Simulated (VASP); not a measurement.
**C: a series in uniaxial stress along [111]**

Wanted: the response of C to uniaxial stress along [111], as a table, with a fit that predicts a row left out.

Main program and level: VASP 6.6.1; LDA; plane waves and PAW (C), in the first sound run; inputs show where later runs differ.

### Step 1. Set-up

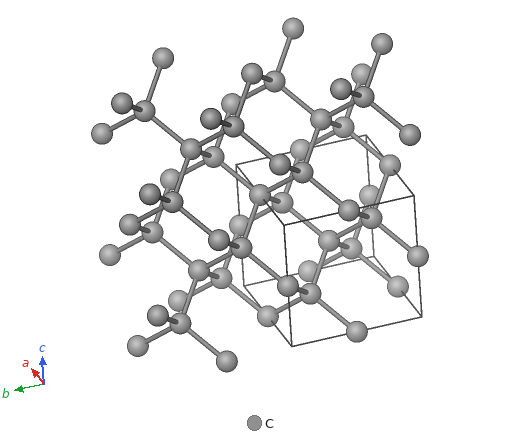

The cell as given, from a free direction (carbon grey). 1×2×2 cells are drawn. This picture shows the conventional cell, with its axes. Some periodic images of atoms are drawn too.

As a file:

```xyz
2
Lattice="0.0000 1.7835 1.7835 1.7835 0.0000 1.7835 1.7835 1.7835 0.0000" Properties=species:S:1:pos:R:3 pbc="T T T"
C     0.0000    0.0000    0.0000
C     0.8918    0.8918    0.8918
```

### Step 2. Relax the crystal, LDA

The series starts from the cell that this level prefers, so that zero strain is near zero stress.

This step took 2 runs in a row; the last is shown.

Level: LDA; plane waves and PAW (C).

Input file INCAR:

```
SYSTEM = C
PREC = Accurate
ENCUT = 600
EDIFF = 1E-07
NELM = 120
ISMEAR = 0
SIGMA = 0.02
LREAL = .FALSE.
ALGO = Normal
GGA = CA
NBANDS = 10
LASPH = .TRUE.
LORBIT = 11
LWAVE = .FALSE.
LCHARG = .FALSE.
KPAR = 12
IBRION = 2
NSW = 40
ISIF = 3
EDIFFG = -0.005
POTIM = 0.4
```

Input file POSCAR:

```
C
1.0
    0.0000000000      1.7668691223      1.7668691223
    1.7668691223      0.0000000000      1.7668691223
    1.7668691223      1.7668691223      0.0000000000
C
2
Direct
    0.0000000000      0.0000000000      0.0000000000
    0.2500000000      0.2500000000      0.2500000000
```

Input file KPOINTS:

```
Automatic mesh
0
Gamma
14 14 14
0 0 0
```

The projector-augmented-wave data sets are C (LDA family, release 64).

On the command line:

```sh
$ mpirun -np 12 vasp_std
```

The log of the run:

```text
[banner, memory and clock lines left out]
running   12 mpi-ranks, on    1 nodes
[...]
|                                                                             |
|           W    W    AA    RRRRR   N    N  II  N    N   GGGG   !!!           |
|           W    W   A  A   R    R  NN   N  II  NN   N  G    G  !!!           |
|           W    W  A    A  R    R  N N  N  II  N N  N  G       !!!           |
|           W WW W  AAAAAA  RRRRR   N  N N  II  N  N N  G  GGG   !            |
|           WW  WW  A    A  R   R   N   NN  II  N   NN  G    G                |
|           W    W  A    A  R    R  N    N  II  N    N   GGGG   !!!           |
|                                                                             |
|     For optimal performance we recommend to set                             |
|       NCORE = 2 up to number-of-cores-per-socket                            |
|     NCORE specifies how many cores store one orbital (NPAR=cpu/NCORE).      |
|     This setting can greatly improve the performance of VASP for DFT.       |
[...]
|     Unfortunately you need to use the default for GW and RPA                |
|     calculations (for HF NCORE is supported but not extensively tested      |
|     yet).                                                                   |
|                                                                             |

 LDA part: xc-table for (Slater(with rela. corr.)+CA(PZ))
 , standard interpolation
 POSCAR, INCAR and KPOINTS ok, starting setup
[...]
entering main loop
       N       E                     dE             d eps       ncg     rms          rms(c)
DAV:   1     0.225764947053E-01    0.22576E-01   -0.54446E+03  2120   0.891E+02
DAV:   2    -0.207061526879E+02   -0.20729E+02   -0.19786E+02  2798   0.131E+02
DAV:   3    -0.211142547769E+02   -0.40810E+00   -0.40710E+00  2488   0.154E+01
DAV:   4    -0.211151186072E+02   -0.86383E-03   -0.86376E-03  2274   0.831E-01
[...]
DAV:   9    -0.202521614011E+02    0.12387E-04   -0.34034E-05  2370   0.497E-02    0.194E-02
DAV:  10    -0.202521627672E+02   -0.13661E-05   -0.17725E-06  2274   0.121E-02    0.447E-03
DAV:  11    -0.202521627009E+02    0.66275E-07   -0.56512E-08  1640   0.199E-03
   1 F= -.20252163E+02 E0= -.20252163E+02  d E =-.202522E+02
[...]
reached required accuracy - stopping structural energy minimisation
```

The job ended after 2.6 s (12 MPI ranks of Intel Xeon Platinum 8488C (Sapphire Rapids), shared host; peak memory 1.3 GiB).

Lines that name or quote the potential files are left out of all logs, and their timing lines are given in words.

OUTCAR, selected parts (step 2):

```text
  Total        0.0025777      0.0025777      0.0025777     -0.0000000     -0.0000000     -0.0000000
  in kB        0.3743643      0.3743643      0.3743643     -0.0000000     -0.0000000     -0.0000000
  external PRESSURE =       0.3743643 kB  Pullay stress =       0.0000000 kB

 POSITION                                       TOTAL-FORCE (eV/Angst)
 -----------------------------------------------------------------------------------
      0.00000      0.00000      0.00000         0.000000      0.000000      0.000000
      0.88343      0.88343      0.88343        -0.000000     -0.000000     -0.000000
 -----------------------------------------------------------------------------------
    total drift:                                0.000000      0.000000      0.000000

  FREE ENERGIE OF THE ION-ELECTRON SYSTEM (eV)
  ---------------------------------------------------
  free  energy   TOTEN  =       -20.2521627009 eV

  energy  without entropy=      -20.2521627009  energy(sigma->0) =      -20.25216270

 reached required accuracy - stopping structural energy minimisation

[... 3 further parts left out ...]
[key lines of the parts left out:]
E-fermi :  10.2749
```

This run gave:

| Quantity | Value |
| --- | --- |
| energy(sigma→0) of the program | -20.2522 eV |
| stress, compression positive | 0.04 along [111], 0.04 across it (mean), GPa |
| volume | 11.032 Å³ |
| ionic steps | 1 |

### Step 3. Strain across the axis, LDA

One member in full: the axis is strained by 1.5 %, and the two directions across it are strained alike until their mean stress is under 0.012 GPa or five steps are spent.

This step took 3 runs, each at a new trial strain with the atoms of the one before; the last is shown.

Level: LDA; plane waves and PAW (C).

INCAR: that of step 2 with these lines changed.

```diff
@@ -15,7 +15,7 @@
 LCHARG = .FALSE.
-KPAR = 12
-IBRION = 2
-NSW = 40
-ISIF = 3
-EDIFFG = -0.005
-POTIM = 0.4
+KPAR = 3
+IBRION = 1
+NSW = 25
+ISIF = 2
+EDIFFG = -0.004
+POTIM = 0.3
```

Input file POSCAR:

```
C
1.0
    0.0185350730      1.7841046230      1.7841046230
    1.7841046230      0.0185350730      1.7841046230
    1.7841046230      1.7841046230      0.0185350730
C
2
Direct
    0.0001074358      0.0001074358      0.0001074358
    0.2498925642      0.2498925642      0.2498925642
```

KPOINTS is that of step 2.

On the command line:

```sh
$ mpirun -np 3 vasp_std
```

The log of the run:

```text
[banner, memory and clock lines left out]
running    3 mpi-ranks, on    1 nodes
[...]
LDA part: xc-table for (Slater(with rela. corr.)+CA(PZ))
 , standard interpolation
 POSCAR, INCAR and KPOINTS ok, starting setup
[...]
entering main loop
       N       E                     dE             d eps       ncg     rms          rms(c)
DAV:   1    -0.240559893886E+00   -0.24056E+00   -0.54134E+03  5896   0.887E+02
DAV:   2    -0.206867480531E+02   -0.20446E+02   -0.19668E+02  7766   0.133E+02
DAV:   3    -0.210762447545E+02   -0.38950E+00   -0.38846E+00  6742   0.151E+01
DAV:   4    -0.210771456199E+02   -0.90087E-03   -0.90080E-03  6244   0.850E-01
[...]
DAV:   9    -0.202436318432E+02    0.10874E-04   -0.34581E-05  6566   0.504E-02    0.194E-02
DAV:  10    -0.202436334622E+02   -0.16190E-05   -0.19238E-06  6398   0.125E-02    0.452E-03
DAV:  11    -0.202436334347E+02    0.27521E-07   -0.78050E-08  4812   0.242E-03
   1 F= -.20243633E+02 E0= -.20243633E+02  d E =-.202436E+02
 BRION: g(F)=  0.262E-06 g(S)=  0.000E+00
 reached required accuracy - stopping structural energy minimisation
```

Run time: 12 s. Hardware: 3 MPI ranks; peak memory 0.4 GiB.

Parts of OUTCAR (step 3):

```text
  Total       -0.4167004     -0.4167004     -0.4167004     -0.4159735     -0.4159735     -0.4159735
  in kB      -59.7123833    -59.7123833    -59.7123833    -59.6082267    -59.6082267    -59.6082267
  external PRESSURE =     -59.7123833 kB  Pullay stress =       0.0000000 kB

 POSITION                                       TOTAL-FORCE (eV/Angst)
 -----------------------------------------------------------------------------------
      0.00039      0.00039      0.00039         0.001228      0.001228      0.001228
      0.89630      0.89630      0.89630        -0.001228     -0.001228     -0.001228
 -----------------------------------------------------------------------------------
    total drift:                               -0.000000     -0.000000     -0.000000

  FREE ENERGIE OF THE ION-ELECTRON SYSTEM (eV)
  ---------------------------------------------------
  free  energy   TOTEN  =       -20.2436334347 eV

  energy  without entropy=      -20.2436334347  energy(sigma->0) =      -20.24363343

[... 1 part as in an earlier step ...]

[... 3 further parts left out ...]
[key lines of the parts left out:]
E-fermi :  10.1090
```

Read from the output:

```
energy(sigma→0) of the program : -20.2436 eV
stress, compression positive   : -17.89 along [111], -0.01 across it (mean), GPa
ionic steps                    : 1
```

### Step 4. Band edges, TB-mBJ with spin-orbit coupling

Short lines in KPOINTS_OPT sample the zone centre along and across the axis, for masses, and the other valleys.

Level: TB-mBJ, spin-orbit coupling; plane waves and PAW (C).

Input file INCAR:

```
SYSTEM = C
PREC = Accurate
ENCUT = 600
EDIFF = 1E-06
NELM = 150
ISMEAR = 0
SIGMA = 0.02
LREAL = .FALSE.
ALGO = Normal
METAGGA = MBJ
LASPH = .TRUE.
LNONCOLLINEAR = .TRUE.
MAGMOM = 0 0 0 0 0 0
NBANDS = 18
GGA_COMPAT = .FALSE.
LSORBIT = .TRUE.
LWAVE = .FALSE.
LCHARG = .FALSE.
KPAR = 3
```

POSCAR is that of step 3.

Input file KPOINTS:

```
Automatic mesh
0
Gamma
11 11 11
0 0 0
```

Input file KPOINTS_OPT:

```
Line mode
6
Line-mode
Reciprocal
  0.00000000   0.00000000   0.00000000
  0.01647896   0.01647896   0.01647896

  0.00000000   0.00000000   0.00000000
 -0.00993482   0.00993482   0.00000000

  0.31000000   0.31000000   0.00000000
  0.50000000   0.50000000   0.00000000

  0.00000000   0.31000000   0.31000000
  0.00000000   0.50000000   0.50000000

  0.45000000   0.45000000   0.45000000
  0.50000000   0.50000000   0.50000000

  0.45000000   0.00000000   0.00000000
  0.50000000   0.00000000   0.00000000

  0.42500000   0.42500000   0.00000000
  0.42514750   0.43919745   0.01419745

  0.50000000   0.50000000   0.50000000
  0.49006518   0.50993482   0.50000000
```

On the command line:

```sh
$ mpirun -np 3 vasp_ncl
```

The log of the run:

```text
[banner, memory and clock lines left out]
running    3 mpi-ranks, on    1 nodes
[...]
|                                                                             |
|               ----> ADVICE to this user running VASP <----                  |
|                                                                             |
|     You enforced a specific xc type in the INCAR file but a different       |
|     [... a line on the potential file left out ...]
|     I HOPE YOU KNOW WHAT YOU ARE DOING!                                     |
|                                                                             |

 LDA part: xc-table for (None), standard interpolation
 POSCAR, INCAR and KPOINTS ok, starting setup
[...]
entering main loop
       N       E                     dE             d eps       ncg     rms          rms(c)
DAV:   1     0.798293716517E+01    0.79829E+01   -0.45275E+03  5256   0.985E+02
DAV:   2    -0.205587563317E+02   -0.28542E+02   -0.26577E+02  7248   0.183E+02
DAV:   3    -0.214889797014E+02   -0.93022E+00   -0.92198E+00  6222   0.258E+01
DAV:   4    -0.214923255859E+02   -0.33459E-02   -0.33449E-02  6462   0.187E+00
[...]
DAV:  29    -0.195155294386E+02    0.10137E-04   -0.16588E-11  2672   0.488E-05    0.259E-06
DAV:  30    -0.195155318383E+02   -0.23997E-05   -0.38023E-12  2668   0.251E-05    0.505E-06
DAV:  31    -0.195155308620E+02    0.97628E-06   -0.79893E-14  2662   0.661E-06
   1 F= -.19515531E+02 E0= -.19515531E+02  d E =-.194861E-21  mag=     0.0000     0.0000     0.0000
 Start KPOINTS_OPT (optional k-point list driver)
k-point batch [1-48\48]
       N       E                     dE             ncg
DAV:   1     0.228081528867E+04   -0.11985E+05     1728
DAV:   2     0.768276473512E+03   -0.15125E+04     2430
DAV:   3     0.725794799813E+03   -0.42482E+02     2024
DAV:   4     0.725675485243E+03   -0.11931E+00     2108
DAV:   5     0.725675174469E+03   -0.31077E-03     1946
DAV:   6     0.725675173422E+03   -0.10471E-05     1738
DAV:   7     0.725675173367E+03   -0.54664E-07     1528
```

The job ended after 2 min (3 MPI ranks; peak memory 0.68 GiB).

Parts of OUTCAR (step 4):

```text
  LATTYP: Found a trigonal (rhomboedric) cell.
 ALAT       =     2.5231730342
 COS(alpha) =     0.5103614636

 Subroutine GETGRP returns: Found 12 space group operations
 (whereof  6 operations were pure point group operations)

The static configuration has the point symmetry C_3v.
 The point group associated with its full space group is D_3d.

 Found    146 irreducible k-points:

   k-points           NKPTS =    146   k-points in BZ     NKDIM =    146   number of bands    NBANDS=     18

   dimension x,y,z NGX =    20 NGY =   20 NGZ =   20
   dimension x,y,z NGXF=    40 NGYF=   40 NGZF=   40

   ENCUT  =  600.0 eV  44.10 Ry    6.64 a.u.   5.04  5.04  5.04*2*pi/ulx,y,z

   NELECT =       8.0000    total number of electrons

 E-fermi :  10.0342

 k-point     1 :       0.0000    0.0000    0.0000
  band No.  band energies     occupation
    ...
      4       9.8548      1.00000
      5       9.9030      1.00000
      6       9.9030      1.00000
      7       9.9104      1.00000
      8       9.9104      1.00000
      9      16.2377      0.00000
     10      16.2377      0.00000
     11      16.6947      0.00000
     12      16.6947      0.00000
     13      16.7019      0.00000
    ...

 k-point     2 :       0.0909   -0.0000   -0.0000
  band No.  band energies     occupation
    ...
      4       8.5366      1.00000
      5       9.5016      1.00000
      6       9.5016      1.00000
      7       9.5467      1.00000
      8       9.5467      1.00000
      9      16.7603      0.00000
     10      16.7603      0.00000
     11      17.1946      0.00000
     12      17.1946      0.00000
     13      17.3740      0.00000
    ...

  Total       -5.0890254     -5.0890254     -5.0890254     -0.4152241     -0.4152241     -0.4152241
  in kB     -729.2477920   -729.2477920   -729.2477920    -59.5008313    -59.5008313    -59.5008313
  external PRESSURE =    -729.2477920 kB  Pullay stress =       0.0000000 kB

 POSITION                                       TOTAL-FORCE (eV/Angst)
 -----------------------------------------------------------------------------------
      0.00039      0.00039      0.00039        -0.106281     -0.106281     -0.106281
      0.89630      0.89630      0.89630         0.106281      0.106281      0.106281
 -----------------------------------------------------------------------------------
    total drift:                               -0.000000     -0.000000     -0.000000

  FREE ENERGIE OF THE ION-ELECTRON SYSTEM (eV)
  ---------------------------------------------------
  free  energy   TOTEN  =       -19.5155308620 eV

  energy  without entropy=      -19.5155308620  energy(sigma->0) =      -19.51553086

 Spin-Orbit-Coupling matrix elements
 Ion:    1  E_soc:     -0.0000106
 Ion:    2  E_soc:     -0.0000106

[... 1 part as in an earlier step ...]

[... 7 further parts left out ...]
```

### Step 5. Band edges, r2SCAN with spin-orbit coupling

Short lines in KPOINTS_OPT sample the zone centre along and across the axis, for masses, and the other valleys.

Level: r2SCAN, spin-orbit coupling; plane waves and PAW (C).

INCAR: that of step 4 with these lines changed.

```diff
@@ -4,3 +4,3 @@
 EDIFF = 1E-06
-NELM = 150
+NELM = 100
 ISMEAR = 0
@@ -9,3 +9,3 @@
 ALGO = Normal
-METAGGA = MBJ
+METAGGA = R2SCAN
 LASPH = .TRUE.
```

POSCAR is that of step 4.

KPOINTS is that of step 4.

KPOINTS_OPT is that of step 4.

On the command line:

```sh
$ mpirun -np 3 vasp_ncl
```

The log of the run:

```text
[banner, memory and clock lines left out]
running    3 mpi-ranks, on    1 nodes
[...]
[... a notice as in an earlier step ...]

 LDA part: xc-table for (None), standard interpolation
 POSCAR, INCAR and KPOINTS ok, starting setup
[...]
entering main loop
       N       E                     dE             d eps       ncg     rms          rms(c)
DAV:   1    -0.955775999244E+01   -0.95578E+01   -0.46642E+03  5256   0.101E+03
DAV:   2    -0.389877054756E+02   -0.29430E+02   -0.27375E+02  7254   0.190E+02
DAV:   3    -0.399471482148E+02   -0.95944E+00   -0.95058E+00  6184   0.267E+01
DAV:   4    -0.399505447482E+02   -0.33965E-02   -0.33956E-02  6474   0.192E+00
[...]
DAV:   9    -0.376205037667E+02   -0.35621E-03   -0.17170E-04  6014   0.185E-01    0.156E-02
DAV:  10    -0.376205058594E+02   -0.20927E-05   -0.44899E-06  6270   0.211E-02    0.128E-02
DAV:  11    -0.376205067737E+02   -0.91435E-06   -0.60609E-07  3834   0.881E-03
   1 F= -.37620507E+02 E0= -.37620507E+02  d E =-.343848E-11  mag=    -0.0000     0.0000     0.0000
 Start KPOINTS_OPT (optional k-point list driver)
k-point batch [1-48\48]
       N       E                     dE             ncg
DAV:   1     0.221256327880E+04   -0.12054E+05     1728
DAV:   2     0.699626608513E+03   -0.15129E+04     2448
DAV:   3     0.653417615769E+03   -0.46209E+02     1948
DAV:   4     0.653275328269E+03   -0.14229E+00     2104
DAV:   5     0.653274993087E+03   -0.33518E-03     1910
DAV:   6     0.653274992010E+03   -0.10775E-05     1690
DAV:   7     0.653274991950E+03   -0.59169E-07     1472
```

Run time: 3 min. Hardware: 3 MPI ranks; peak memory 0.66 GiB; 8.9 min of CPU time.

From OUTCAR (step 5):

```text
  Total        0.2434650      0.2434650      0.2434650     -0.4339024     -0.4339024     -0.4339024
  in kB       34.8880834     34.8880834     34.8880834    -62.1774021    -62.1774021    -62.1774021
  external PRESSURE =      34.8880834 kB  Pullay stress =       0.0000000 kB

 POSITION                                       TOTAL-FORCE (eV/Angst)
 -----------------------------------------------------------------------------------
      0.00039      0.00039      0.00039        -0.006863     -0.006863     -0.006863
      0.89630      0.89630      0.89630         0.006863      0.006863      0.006863
 -----------------------------------------------------------------------------------
    total drift:                               -0.000000     -0.000000     -0.000000

  FREE ENERGIE OF THE ION-ELECTRON SYSTEM (eV)
  ---------------------------------------------------
  free  energy   TOTEN  =       -37.6205067737 eV

  energy  without entropy=      -37.6205067737  energy(sigma->0) =      -37.62050677

[... 2 parts as in an earlier step ...]

[... 1 further part left out ...]
[key lines of the parts left out:]
E-fermi :  10.2466
```

Numbers from this step:

```
energy(sigma→0) of the program : -37.6205 eV
stress, compression positive   : -8.95 along [111], 9.71 across it (mean), GPa
```

The run ends at a pressure of 3.49 GPa, with forces up to 0.012 eV/Å.

[end of part 1 of 2]

[Lines on the potential files, build, host, timing and source positions are cut from VASP's logs without a mark.]

[Logs are printed without paths, hosts, clocks, repeated set-up lines and the standing remarks that a program may print on its own settings, such as how far it seeks lower states.]

[Hosts, paths, dates, database ids (printed as entryN), source tags and the programs' standing remarks are cut or masked in the printed files.]

[In band tables of VASP the shares of atoms and orbitals are scaled to a sum of 1 inside the atoms' spheres.]
